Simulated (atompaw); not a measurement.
**Changing the settings of a PAW (atompaw) potential for Ir**

One potential is built and tested. Then one design choice at a time is changed, to learn what it costs or gains.

Method: atompaw 4.2.0.5, PBEsol, scalar-relativistic.

4 further runs of the same task are left out: 2 that didn't finish, 2 set aside as unsound or not needed.

### Step 1. Settings

Typed settings, in words:

```json
{
  "element": "iridium (Ir, Z = 77)",
  "type": "PAW",
  "frozen core": "[Xe] 4f14",
  "valence charge": "9",
  "reference configuration": "5d7 6s1.5 6p0.5",
  "partial waves": "6s (bound): rc 3.00 bohr; 6s channel at -0.1 Ry: rc 2.80 bohr; 6p (bound): rc 3.00 bohr; 6p channel at 1.9 Ry: rc 3.00 bohr; 5d (bound): rc 3.00 bohr; 5d channel at 0.55 Ry: rc 3.00 bohr",
  "local potential": "bessel scheme, radius 2.60 bohr",
  "core correction": "smooth core density matched at 2.35 bohr",
  "augmentation charge": "sinc compensation charge, radius 2.35 bohr; PAW radius 3.00 bohr; waves and projectors: custom rrkj gramschmidtortho"
}
```

An earlier all-electron run gives the scale for the radii.

All-electron outer shells of the reference configuration (PBEsol, scalar-relativistic, ld1.x):

```
shell  level (eV)  outermost node (bohr)  outermost maximum (bohr)
   4f      -63.23                      –                      0.39
   5p      -55.72                   0.54                      1.01
   5d       -8.11                   0.59                      1.29
   6s       -7.07                   1.17                      2.38
   6p       -1.68                   1.39                      3.38
```

### Step 2. The first potential

File Ir.input:

```
Ir 77
GGA-PBESOL scalarrelativistic loggrid 2001 logderivrange -3 5 201
6 6 5 4 0 0
6 0 1.5
6 1 0.5
5 2 7
0 0 0
c
c
c
c
c
v
c
c
c
c
v
c
c
v
c
2
3.00 2.35 2.60 2.35
y
-0.1
n
y
1.9
n
y
0.55
n
custom rrkj gramschmidtortho sinc
bessel
3.00
2.80
3.00
3.00
3.00
3.00
PWSCFOUT
UPFDX 0.0125d0 UPFXMIN -7.d0 UPFZMESH 77.d0
END
```

On the command line:

```bash
atompaw < Ir.input > Ir.log
```

Output in the file Ir (summary file):

```text
 Completed calculations for Ir (AE)

 Exchange-correlation type: GGA, Perdew-Burke-Ernzerhof modified (PBEsol)

 Radial integration grid is logarithmic 
 r0 =   8.9017562E-05 h =   6.8543523E-03   n =      2001 rmax =   8.0000000E+01

 Scalar relativistic calculation

 AEatom converged in  39 iterations
   nz     =  77.00
   delta  =       1.681384700569E-15

 All Electron Orbital energies:         
  n  l      occupancy      energy
  1  0      2.0000000E+00 -5.5941593E+03
  2  0      2.0000000E+00 -9.7868297E+02
  3  0      2.0000000E+00 -2.2894759E+02
  4  0      2.0000000E+00 -4.8874340E+01
  5  0      2.0000000E+00 -7.2787750E+00
  6  0      1.5000000E+00 -5.1960964E-01
  2  1      6.0000000E+00 -8.5024312E+02
  3  1      6.0000000E+00 -1.9140006E+02
  4  1      6.0000000E+00 -3.6560759E+01
  5  1      6.0000000E+00 -4.0954269E+00
  6  1      5.0000000E-01 -1.2337433E-01
  3  2      1.0000000E+01 -1.5008139E+02
  4  2      1.0000000E+01 -2.1447993E+01
  5  2      7.0000000E+00 -5.9611221E-01
  4  3      1.4000000E+01 -4.6472511E+00

 Total energy
   Total                    :   -35644.81235930292314

 ---
 Completed calculations for Ir (SC)

 Exchange-correlation type: GGA, Perdew-Burke-Ernzerhof modified (PBEsol)

 Radial integration grid is logarithmic 
 r0 =   8.9017562E-05 h =   6.8543523E-03   n =      2001 rmax =   8.0000000E+01

 Scalar relativistic calculation

 SCatom converged in   2 iterations
   nz     =  77.00
   delta  =       3.646023832100E-17

 Valence Electron Orbital energies:         
  n  l      occupancy      energy
   6  0      1.5000000E+00 -5.1960964E-01
   6  1      5.0000000E-01 -1.2337433E-01
   5  2      7.0000000E+00 -5.9611221E-01

 Total energy
   Total                    :   -35644.81235930090770
   Valence                  :     -710.57326653136397

 PAW parameters: 
       lmax =            2
         rc =    3.0004531354478630     
        irc =         1522
   rc_shape =    2.3604515788812819     
    rc_vloc =    2.6160666656969407     
    rc_core =    2.3604515788812819     
   Vloc: truncated form - Vps(r)=A.sin(qr)/r for r<rc
   Projector type: RRKJ pseudization + Gram-Schmidt ortho.
   Sinc^2 compensation charge shape zeroed at   2.3605E+00

 Number of basis functions     6
 No.   n  nodes  l      Energy         Cp coeff         Occ
  1    6    5    0   -0.5196096E+00  0.1000000E+01  0.1500000E+01
  2  999    6    0   -0.1000000E+00  0.1136799E-01  0.0000000E+00
  3    6    4    1   -0.1233743E+00  0.1000000E+01  0.5000000E+00
  4  999    5    1    0.1900000E+01  0.1536573E+00  0.0000000E+00
  5    5    2    2   -0.5961122E+00  0.1000000E+01  0.7000000E+01
  6  999    3    2    0.5500000E+00  0.7866520E+00  0.0000000E+00

 Eigenvalues of overlap operator (in the basis of projectors):
    1        8.13290296E-04
    2        2.87128180E-01
    3        1.15247270E+00
    4        2.17075754E+00
    5        3.87568549E+00
    6        6.72580499E+01

 Orbital leakage outside PAW augmentation regions
   orb  is_core?  %out_of_sphere
   1 0    T           0.00
   2 0    T           0.00
   3 0    T          -0.00
   4 0    T           0.00
   5 0    T           0.00
   6 0    F          38.29
   2 1    T          -0.00
   3 1    T           0.00
   4 1    T           0.00
   5 1    T           0.07
   6 1    F          77.34
   3 2    T           0.00
   4 2    T           0.00
   5 2    F           6.23
   4 3    T           0.00

 Summary of PAW energies
   Total valence energy     :   -710.57327348528418
   Smooth energy            :     14.15541209969012
   One center               :   -724.72868558497430
   Smooth kinetic           :      7.91345805045061
   Vloc energy              :      3.06865922255395
   Smooth exch-corr         :     -4.01656146850475
   One-center xc            :   -677.88803496847606
```

Wall time 9.8 s (1 thread, shared host).

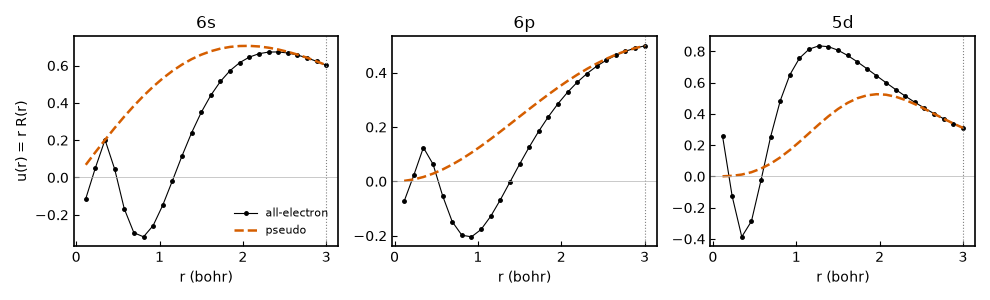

All-electron and pseudo partial waves (6s, 6p, 5d), with the matching radii dotted. The curves join 26 sampled radii, too few to resolve the innermost nodes.

### Step 3. Does it scatter like the atom?

Taken from the files of the generation run. The phase is arctan(r·u′/u) with u = r·R, unwrapped, with energies in Ry. A pole is an energy at which the radial function vanishes at the test radius. The pseudo phase is shifted by a multiple of π to meet the all-electron one at the reference energy. Levels narrower than the energy grid can be missing from the poles. The last column is the largest difference on the grid between −1 and +1 Ry.

| channel | radius (bohr) | reference (Ry) | poles AE | poles PS | window around the reference with phases within 0.05 rad (Ry) | largest difference near zero (rad) |
| --- | --- | --- | --- | --- | --- | --- |
| s | 3.00 | -0.52 | 0.60 | 0.60, 4.00 | below 2.4 | 0.000 |
| p | 3.00 | -0.12 | 1.89 | 1.89 | below 4.0 | 0.001 |
| d | 3.00 | -0.60 | -0.40, 4.17 | -0.40 | below 1.4 | 0.005 |

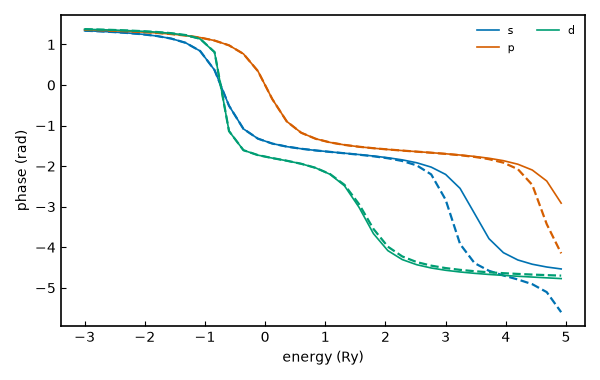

All-electron (solid) and pseudo (dashed) phases against energy.

### Step 4. Cutoff and ghost test in a Bessel basis

A separate test, outside the generator: the pseudo-atom's Hamiltonian at the reference potential is diagonalised in spherical Bessel functions j_l(qr) that vanish at 20 bohr, with q² up to the cutoff.

All-electron valence levels (Ry): 6s -0.5196, 6p -0.1234, 5d -0.5961. The lowest levels of each channel (Ry) by cutoff; the last column sums, over occupied levels, occupation times the distance from the level at 400 Ry. A positive value at high cutoff is not a bound level.

```csv
cutoff (Ry),s #1,p #1,d #1,f #1,Σ f·Δε (mRy)
8,-0.5196,-0.1233,-0.5802,0.0953,111.7
10,-0.5196,-0.1234,-0.5943,0.0953,12.8
12,-0.5196,-0.1234,-0.5958,0.0953,2.1
15,-0.5196,-0.1234,-0.5958,0.0953,1.9
18,-0.5196,-0.1234,-0.5960,0.0953,0.5
21,-0.5196,-0.1234,-0.5961,0.0953,0.2
25,-0.5196,-0.1234,-0.5961,0.0953,0.2
400,-0.5196,-0.1234,-0.5961,0.0953,0.0
```

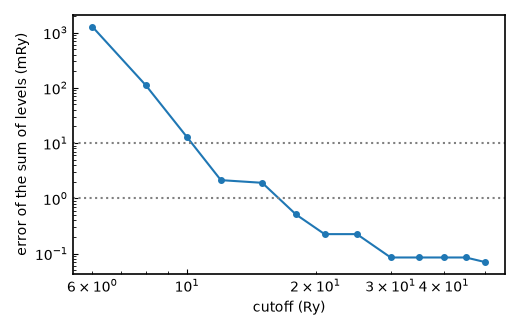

Occupation-weighted error of the valence levels against the cutoff; the dotted lines mark 10 and 1 mRy.

The sum stays within 10 mRy from 12 Ry and within 1 mRy from 18 Ry. The sum leaves out empty levels, which can need more. Ghost test: no level below the all-electron spectrum of its channel (s, p, d, f tested).

### Step 5. Changed: functional PBE

Changes to Ir.input since step 2:

```diff
@@ -1,3 +1,3 @@
 Ir 77
-GGA-PBESOL scalarrelativistic loggrid 2001 logderivrange -3 5 201
+GGA-PBE scalarrelativistic loggrid 2001 logderivrange -3 5 201
 6 6 5 4 0 0
```

On the command line:

```bash
atompaw < Ir.input > Ir.log
```

Output in the file Ir (summary file):

```text
 Completed calculations for Ir (AE)

 Exchange-correlation type: GGA, Perdew-Burke-Ernzerhof

 Radial integration grid is logarithmic 
 r0 =   8.9017562E-05 h =   6.8543523E-03   n =      2001 rmax =   8.0000000E+01

 Scalar relativistic calculation

 AEatom converged in  39 iterations
   nz     =  77.00
   delta  =       2.678776846457E-15

 All Electron Orbital energies:         
  n  l      occupancy      energy
  1  0      2.0000000E+00 -5.5961702E+03
  2  0      2.0000000E+00 -9.7900424E+02
  3  0      2.0000000E+00 -2.2903856E+02
  4  0      2.0000000E+00 -4.8919715E+01
  5  0      2.0000000E+00 -7.2754098E+00
  6  0      1.5000000E+00 -5.1653599E-01
  2  1      6.0000000E+00 -8.5039574E+02
  3  1      6.0000000E+00 -1.9144005E+02
  4  1      6.0000000E+00 -3.6591245E+01
  5  1      6.0000000E+00 -4.0943707E+00
  6  1      5.0000000E-01 -1.2549970E-01
  3  2      1.0000000E+01 -1.5009337E+02
  4  2      1.0000000E+01 -2.1460105E+01
  5  2      7.0000000E+00 -5.9462837E-01
  4  3      1.4000000E+01 -4.6439646E+00

 Total energy
   Total                    :   -35654.90828203614365

 ---
 Completed calculations for Ir (SC)

 Exchange-correlation type: GGA, Perdew-Burke-Ernzerhof

 Radial integration grid is logarithmic 
 r0 =   8.9017562E-05 h =   6.8543523E-03   n =      2001 rmax =   8.0000000E+01

 Scalar relativistic calculation

 SCatom converged in   4 iterations
   nz     =  77.00
   delta  =       2.539903537757E-16

 Valence Electron Orbital energies:         
  n  l      occupancy      energy
   6  0      1.5000000E+00 -5.1653600E-01
   6  1      5.0000000E-01 -1.2549970E-01
   5  2      7.0000000E+00 -5.9462837E-01

 Total energy
   Total                    :   -35654.90828203965793
   Valence                  :     -720.66510315078392

 PAW parameters: 
       lmax =            2
         rc =    3.0004531354478630     
        irc =         1522
   rc_shape =    2.3604515788812819     
    rc_vloc =    2.6160666656969407     
    rc_core =    2.3604515788812819     
   Vloc: truncated form - Vps(r)=A.sin(qr)/r for r<rc
   Projector type: RRKJ pseudization + Gram-Schmidt ortho.
   Sinc^2 compensation charge shape zeroed at   2.3605E+00

 Number of basis functions     6
 No.   n  nodes  l      Energy         Cp coeff         Occ
  1    6    5    0   -0.5165360E+00  0.1000000E+01  0.1500000E+01
  2  999    6    0   -0.1000000E+00  0.1119631E-01  0.0000000E+00
  3    6    4    1   -0.1254997E+00  0.1000000E+01  0.5000000E+00
  4  999    5    1    0.1900000E+01  0.1561525E+00  0.0000000E+00
  5    5    2    2   -0.5946284E+00  0.1000000E+01  0.7000000E+01
  6  999    3    2    0.5500000E+00  0.7848964E+00  0.0000000E+00

 Eigenvalues of overlap operator (in the basis of projectors):
    1        7.21876802E-04
    2        2.93304000E-01
    3        1.18343056E+00
    4        2.17098818E+00
    5        4.07596710E+00
    6        6.71917447E+01

 Orbital leakage outside PAW augmentation regions
   orb  is_core?  %out_of_sphere
   1 0    T           0.00
   2 0    T           0.00
   3 0    T          -0.00
   4 0    T          -0.00
   5 0    T           0.00
   6 0    F          38.62
   2 1    T           0.00
   3 1    T           0.00
   4 1    T           0.00
   5 1    T           0.07
   6 1    F          78.19
   3 2    T           0.00
   4 2    T           0.00
   5 2    F           6.22
   4 3    T           0.00

 Summary of PAW energies
   Total valence energy     :   -720.66511005531743
   Smooth energy            :     14.14125499402973
   One center               :   -734.80636504934716
   Smooth kinetic           :      7.89292515213489
   Vloc energy              :      3.12471583945696
   Smooth exch-corr         :     -4.06085371579474
   One-center xc            :   -687.93085550231990
```

Wall time 9.8 s (1 thread, shared host).

Against the first potential, the loose cutoff stays at 12 Ry and there is no bound ghost.

### Step 6. Comparison

Cutoffs, loose and tight: the cutoffs (Ry, on a coarse ladder) from which the occupation-weighted sum of valence levels, in a spherical-Bessel basis at the reference potential, stays within 10 and 1 mRy of its value at 400 Ry; empty and scattering waves don't count. The number of plane waves in a given cell goes as the cutoff to the power 3/2; it is given for the loose cutoff, relative to the first potential. The phase difference is the largest within 1 Ry of zero, over the channels with partial waves. 3 further runs were made in the same way; their inputs and logs are not shown.

```csv
change,outcome,"cutoff, loose","cutoff, tight","plane waves, relative",bound ghosts,phase difference near zero (rad),lowest overlap eigenvalue (Bessel basis)
first potential,generated,12 Ry,18 Ry,1.00,none,0.005,0.577
functional PBE,generated,12 Ry,18 Ry,1.00,none,0.005,0.595
waves 6s channel at -0.1 Ry: rc 2.58 bohr,generated,12 Ry,18 Ry,1.00,none,0.005,0.339
reference 5d7 6s1 6p1,generated,12 Ry,18 Ry,1.00,none,0.006,0.576
waves 6p (bound): rc 2.88 bohr,generated,12 Ry,18 Ry,1.00,none,0.005,0.509
```

The first potential by itself. The potential is soft on the atom at that tolerance: the looser tolerance needs 12 Ry. The slowest occupied level is 5d: taken alone it needs 12 Ry to come within 1 mRy, against 6 Ry or less for 6s. No bound ghost shows below the valence levels. Near zero energy the phases of the channels with partial waves agree within 0.005 rad.
